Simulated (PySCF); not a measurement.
C3H5Cl: NMR shielding calculation

System: C3H5Cl (1-Propene, 3-chloro-).
Method: GIAO B3LYP/pcSseg-1 NMR shielding, non-relativistic, gas phase (PySCF 2.14.0).

The geometry comes from this level: GFN2-xTB, MD frame at 7029 fs, 300 K. Figures and captions count atoms from 1; the log counts them from 0 in places.

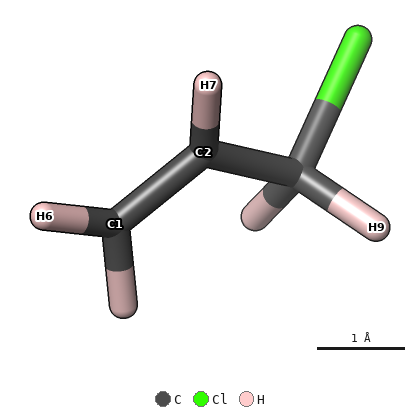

**Figure 1.** The structure as given in the input (stick view, seen at a tilt; atoms are numbered from 1 in the order of the input). Bond lengths as drawn: C–C 1.32 to 1.52 Å, C–Cl 1.80 Å and C–H 1.05 to 1.14 Å.

Summary:

```json
{"quantity": "outcome", "value": "converged"}
{"quantity": "total energy", "value": "−577.477841 hartree"}
{"quantity": "HOMO", "value": "−7.63 eV"}
{"quantity": "LUMO", "value": "−0.63 eV"}
{"quantity": "dipole moment", "value": "2.16 D"}
{"quantity": "isotropic shielding, C", "value": "33.5 to 122.9 ppm"}
{"quantity": "isotropic shielding, Cl", "value": "823.4 ppm"}
{"quantity": "isotropic shielding, H", "value": "25.3 to 27.4 ppm"}
{"quantity": "hardware", "value": "1 CPU thread, shared host"}
{"quantity": "wall time", "value": "4.3 s"}
{"quantity": "peak memory", "value": "0.48 GiB"}
```

Input file:
```
{"job": {"kind": "nmr", "xc": "B3LYP", "basis": "pcSseg-1", "pop": false}, "charge": 0, "multiplicity": 1}
C     -1.864517     3.575487    -5.454584
C     -1.597441     2.459696    -4.811072
C     -0.935006     2.502505    -3.448307
Cl    -1.471279     1.124228    -2.417733
H     -1.410667     4.467492    -5.050564
H     -2.353035     3.671604    -6.377412
H     -1.784485     1.543315    -5.378245
H     -1.262545     3.431087    -2.959884
H      0.201086     2.461794    -3.385254
```

The first line tells a small driver script what to run in PySCF; the rest is the geometry in Å.

Command:
```bash
OMP_NUM_THREADS=1 python <driver script> task.json out
```

The program's output:
```
coarse grid: 7984 points
cycle   1  E = -577.4206340979  dE =  2.639e-01  |g| = 3.357e-01  |ddm| = 2.580e+00
cycle   2  E = -577.4130934150  dE =  7.541e-03  |g| = 3.878e-01  |ddm| = 6.578e-01
cycle   3  E = -577.4499907466  dE = -3.690e-02  |g| = 7.492e-02  |ddm| = 3.571e-01
cycle   4  E = -577.4512861474  dE = -1.295e-03  |g| = 2.850e-02  |ddm| = 7.914e-02
cycle   5  E = -577.4514787131  dE = -1.926e-04  |g| = 7.059e-03  |ddm| = 2.474e-02
cycle   6  E = -577.4514900502  dE = -1.134e-05  |g| = 1.632e-03  |ddm| = 6.283e-03
cycle   7  E = -577.4514905859  dE = -5.357e-07  |g| = 6.655e-04  |ddm| = 1.897e-03
final grid: 72232 points
cycle   8  E = -577.4778343025  dE = -1.502e-05  |g| = 5.181e-03  |ddm| = 1.259e-02
cycle   9  E = -577.4778296785  dE =  4.624e-06  |g| = 6.676e-03  |ddm| = 9.874e-03
cycle  10  E = -577.4778413032  dE = -1.162e-05  |g| = 6.246e-04  |ddm| = 6.212e-03
cycle  11  E = -577.4778413890  dE = -8.580e-08  |g| = 1.849e-04  |ddm| = 6.504e-04
cycle  12  E = -577.4778413964  dE = -7.394e-09  |g| = 7.823e-05  |ddm| = 1.867e-04
cycle  13  E = -577.4778413979  dE = -1.517e-09  |g| = 1.633e-05  |ddm| = 6.871e-05
cycle  14  E = -577.4778413980  dE = -6.173e-11  |g| = 2.906e-06  |ddm| = 1.586e-05
```

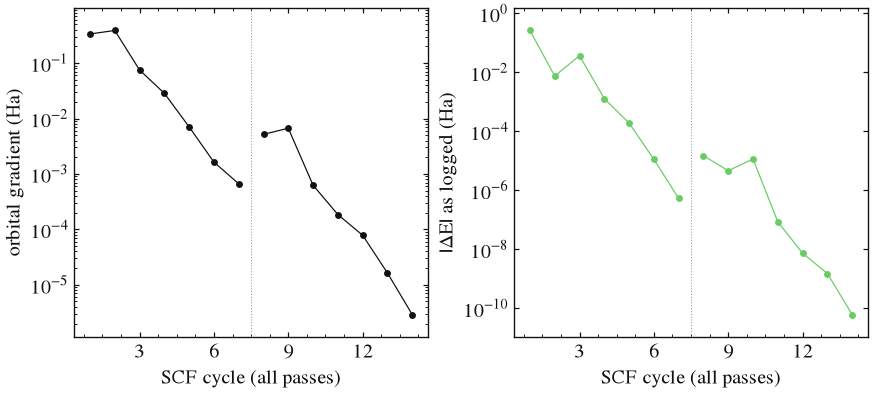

**Figure 2.** Convergence of the self-consistent field: orbital gradient and size of the energy change against the SCF cycle. The dotted line marks the change from a coarse to the final integration grid. The first 7 cycles use a coarse grid, the final grid takes over at cycle 8, and the field converges after 14 cycles in all.

```
converged SCF energy = -577.4778413980

GIAO shielding tensors (ppm)
atom      isotropic    diamagn.    paramagn.     s11        s22        s33       span
  0 C       54.700     249.043    -194.343    -65.761     71.049    158.813    224.574
  1 C       33.523     245.202    -211.679    -91.056     57.315    134.311    225.367
  2 C      122.898     249.839    -126.942     94.835    122.636    151.222     56.387
  3 Cl     823.431    1153.204    -329.773    621.172    759.792   1089.328    468.156
  4 H       26.606      28.367      -1.761     22.716     25.614     31.486      8.770
  5 H       26.524      24.073       2.452     23.295     26.460     29.818      6.523
  6 H       25.318      26.990      -1.672     22.927     24.299     28.727      5.800
  7 H       27.423      34.488      -7.065     22.623     27.291     32.355      9.731
  8 H       26.031      31.656      -5.625     20.358     25.843     31.893     11.535
```

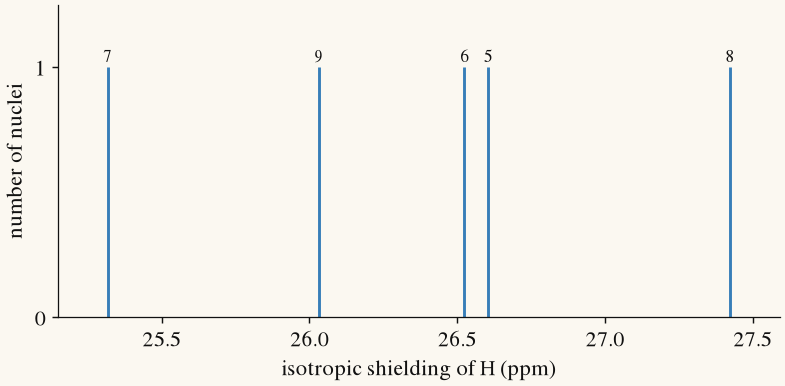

**Figure 3.** Isotropic shieldings of the hydrogen nuclei in this fixed geometry, labelled by atom number; shielding grows to the right, so chemical shift grows to the left. The least shielded is H7 (25.3 ppm), the most shielded H8 (27.4 ppm).

Hardware: one thread of Arm Neoverse V1. The machine was shared with other jobs.
